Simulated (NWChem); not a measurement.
# BrNO (nitrosyl bromide): levels of theory compared

We compute a comparison of 4 runs (BP86/def2-SVP, BP86/def2-SVPD, BP86/def2-TZVP, BP86/def2-TZVPD) of BrNO (nitrosyl bromide). 

The calculation is run with NWChem 7.3.0.

## (1) The system as given

BrNO: 3 atoms, total charge 0, spin state singlet. As SMILES, `O=NBr`. The shape is that of a PBE0-D4/def2-TZVP optimisation.

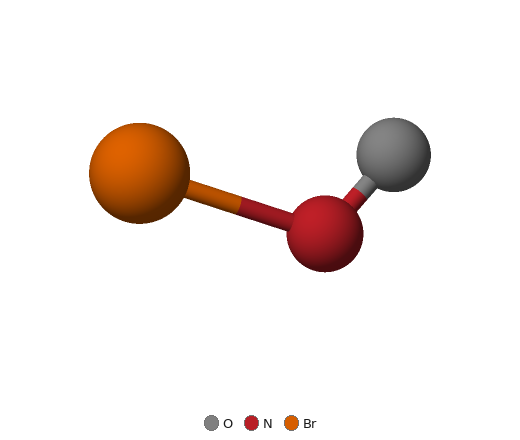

Viewed from a chosen angle; oxygen grey, nitrogen red, bromine orange.

## (2) Energy and forces at BP86/def2-SVP (run 1)

Input file sp.nw:

```
start sp
title "BrNO"
memory 2200 mb

geometry units angstrom noautosym nocenter noautoz
  O     0.941780   -0.646800    0.448530
  N    -0.044940   -0.636480   -0.092930
  Br   -0.896840    1.283280   -0.355590
end

basis spherical bse
  O library def2-SVP
  N library def2-SVP
  Br library def2-SVP
end

dft
  xc becke88 perdew86
  mult 1
  grid fine
  convergence energy 1e-08
  maxiter 100
  mulliken
  print low
end

task dft gradient
```

Launch:

```sh
$ nwchem sp.nw > sp.out
```

What it wrote:

```text
Northwest Computational Chemistry Package (NWChem) 7.3.0
             --------------------------------------------------------

           Job information
           ---------------

    nwchem branch   = 7.3.0
    use scalapack   = T
    input           = sp.nw
    prefix          = sp.
    data base       = ./sp.db
    status          = startup
    nproc           =        1

           Memory information
           ------------------

    heap     =     72089600 doubles =      550.0 Mbytes
    stack    =     72089597 doubles =      550.0 Mbytes
    global   =    144179200 doubles =     1100.0 Mbytes (distinct from heap & stack)
    total    =    288358397 doubles =     2200.0 Mbytes
    verify   = yes
    hardfail = no

[... 35 lines left out ...]
            Nuclear Dipole moment (a.u.)
[... 60 lines left out ...]
   convergence    iter        energy       DeltaE   RMS-Dens  Diis-err    time
[... 13 lines left out ...]
         Total DFT energy =    -2703.933174290689
      One electron energy =    -4039.023482643752
           Coulomb energy =     1301.246937713959
    Exchange-Corr. energy =     -106.952425079452
 Nuclear repulsion energy =      140.795795718556
[... 15 lines left out ...]
     -------------------------------------------
      Total Density - Lowdin Population Analysis
     -------------------------------------------

    Atom       Charge   Shell Charges
 -----------   ------   -------------------------------------------------------
    1 O    8     7.93   1.98  0.95  0.66  2.66  1.62  0.05
    2 N    7     6.96   1.98  0.94  0.64  1.96  1.32  0.13
    3 Br  35    35.11   2.00  2.00  1.97  1.20  0.79  5.99  5.81  2.45  2.88  7.83  2.04  0.17

                         DFT ENERGY GRADIENTS

    atom               coordinates                        gradient
                 x          y          z           x          y          z
   1 O       1.779706  -1.222275   0.847599   -0.051813   0.003766  -0.028087
   2 N      -0.084924  -1.202773  -0.175612    0.044989   0.007882   0.025583
   3 Br     -1.694782   2.425048  -0.671968    0.006824  -0.011648   0.002504

 Task  times  cpu:       18.3s     wall:       18.3s
 Total times  cpu:       18.3s     wall:       18.3s
```

Run time: 19 s. Hardware: 1 thread of Intel Xeon 6975P-C (Granite Rapids), shared host; peak memory 0.11 GiB.

## (3) Energy and forces at BP86/def2-SVPD (run 2)

Input file calc.nw:

```
START calc
TITLE "BrNO BP86"
memory total 2200 mb
GEOMETRY noautosym nocenter noautoz
O        0.941780      -0.646800       0.448530
N       -0.044940      -0.636480      -0.092930
Br      -0.896840       1.283280      -0.355590
END
BASIS spherical bse
* library def2-SVPD
END
DFT
xc becke88 perdew86
mult 1
grid fine
convergence energy 1e-08
maxiter 100
mulliken
print low
END
TASK dft gradient
```

Launch:

```sh
$ nwchem calc.nw > calc.out
```

What it wrote:

```text
Northwest Computational Chemistry Package (NWChem) 7.3.0
             --------------------------------------------------------

           Job information
           ---------------

    nwchem branch   = 7.3.0
    use scalapack   = T
    input           = calc.nw
    prefix          = calc.
    data base       = ./calc.db
    status          = startup
    nproc           =        1

           Memory information
           ------------------

    heap     =     72089600 doubles =      550.0 Mbytes
    stack    =     72089597 doubles =      550.0 Mbytes
    global   =    144179200 doubles =     1100.0 Mbytes (distinct from heap & stack)
    total    =    288358397 doubles =     2200.0 Mbytes
    verify   = yes
    hardfail = no

[... 35 lines left out ...]
            Nuclear Dipole moment (a.u.)
[... 66 lines left out ...]
   convergence    iter        energy       DeltaE   RMS-Dens  Diis-err    time
[... 13 lines left out ...]
         Total DFT energy =    -2703.945463821710
      One electron energy =    -4038.442059965091
           Coulomb energy =     1300.612841580404
    Exchange-Corr. energy =     -106.912041155579
 Nuclear repulsion energy =      140.795795718556
[... 15 lines left out ...]
     -------------------------------------------
      Total Density - Lowdin Population Analysis
     -------------------------------------------

    Atom       Charge   Shell Charges
 -----------   ------   -------------------------------------------------------
    1 O    8     8.07   1.98  0.88  0.48  0.15  2.63  1.39  0.22  0.05  0.31
    2 N    7     7.11   1.98  0.80  0.38  0.19  1.91  1.11  0.11  0.63
    3 Br  35    34.82   2.00  2.00  1.96  1.09  0.59  0.18  5.99  5.80  2.39  2.37  0.30  7.83  2.04  0.15  0.12

                         DFT ENERGY GRADIENTS

    atom               coordinates                        gradient
                 x          y          z           x          y          z
   1 O       1.779706  -1.222275   0.847599   -0.051764   0.003528  -0.028085
   2 N      -0.084924  -1.202773  -0.175612    0.045639   0.006825   0.025827
   3 Br     -1.694782   2.425048  -0.671968    0.006126  -0.010353   0.002259

 Task  times  cpu:       33.9s     wall:       33.9s
 Total times  cpu:       33.9s     wall:       33.9s
```

Wall time 35 s (1 thread of Intel Xeon 6975P-C (Granite Rapids), shared host); peak memory 0.11 GiB.

Run 3 isn't shown in full; the table further down has it.

## (4) Energy and forces at BP86/def2-TZVPD (run 4)

Input file brno.nw:

```
START brno
TITLE "BrNO gradient"
memory total 2200 mb

GEOMETRY noautosym nocenter noautoz
   O      0.941780    -0.646800     0.448530
   N     -0.044940    -0.636480    -0.092930
   Br    -0.896840     1.283280    -0.355590
END

BASIS spherical bse
   * library def2-TZVPD
END

DFT
   xc becke88 perdew86
   grid fine
   convergence energy 1e-08
   iterations 100
   mulliken
   print low
END

TASK dft gradient
```

Launch:

```sh
$ nwchem brno.nw > brno.out
```

What it wrote:

```text
Northwest Computational Chemistry Package (NWChem) 7.3.0
             --------------------------------------------------------

           Job information
           ---------------

    nwchem branch   = 7.3.0
    use scalapack   = T
    input           = brno.nw
    prefix          = brno.
    data base       = ./brno.db
    status          = startup
    nproc           =        1

           Memory information
           ------------------

    heap     =     72089600 doubles =      550.0 Mbytes
    stack    =     72089597 doubles =      550.0 Mbytes
    global   =    144179200 doubles =     1100.0 Mbytes (distinct from heap & stack)
    total    =    288358397 doubles =     2200.0 Mbytes
    verify   = yes
    hardfail = no

[... 35 lines left out ...]
            Nuclear Dipole moment (a.u.)
[... 66 lines left out ...]
   convergence    iter        energy       DeltaE   RMS-Dens  Diis-err    time
[... 15 lines left out ...]
         Total DFT energy =    -2704.404839933382
      One electron energy =    -4039.254399396890
           Coulomb energy =     1300.992787159726
    Exchange-Corr. energy =     -106.939023414774
 Nuclear repulsion energy =      140.795795718556
[... 19 lines left out ...]
    Atom       Charge   Shell Charges
 -----------   ------   -------------------------------------------------------
    1 O    8     7.99   0.88  1.08  0.54  0.56  0.28  0.11  1.71  1.70  0.64  0.13  0.01  0.10  0.25  0.01
    2 N    7     7.30   0.90  1.07  0.53  0.48  0.23  0.12  1.21  1.30  0.60  0.02  0.29  0.50  0.05
    3 Br  35    34.70   2.00  2.00  1.15  0.82  0.82  0.73  0.19  5.98  5.65  1.63  2.27  1.18  0.12  8.52  1.23  0.24  0.07  0.09  0.01

                         DFT ENERGY GRADIENTS

    atom               coordinates                        gradient
                 x          y          z           x          y          z
   1 O       1.779706  -1.222275   0.847599   -0.039426   0.003278  -0.021328
   2 N      -0.084924  -1.202773  -0.175612    0.033953   0.005738   0.019285
   3 Br     -1.694782   2.425048  -0.671968    0.005473  -0.009015   0.002043

 Task  times  cpu:      148.8s     wall:      148.8s
 Total times  cpu:      148.9s     wall:      148.9s
```

Wall time 2.5 min (1 thread of Intel Xeon 6975P-C (Granite Rapids), shared host); peak memory 0.13 GiB.

## (5) All runs side by side

| run | level | energy (Eh) | largest force (eV/Å) | wall time |
| --- | --- | --- | --- | --- |
| 1 | BP86/def2-SVP | -2703.933174 | 3.037 | 19 s |
| 2 | BP86/def2-SVPD | -2703.945464 | 3.034 | 35 s |
| 3 | BP86/def2-TZVP | -2704.403540 | 2.322 | 85 s |
| 4 | BP86/def2-TZVPD | -2704.404840 | 2.311 | 2.5 min |

## (6) Summary of results

| quantity | value |
| --- | --- |
| run 4: total energy | -2704.40484 Eh |
| run 4: largest force on an atom | 2.311 eV/Å |

All runs together took 4.8 min, the longest 2.5 min.
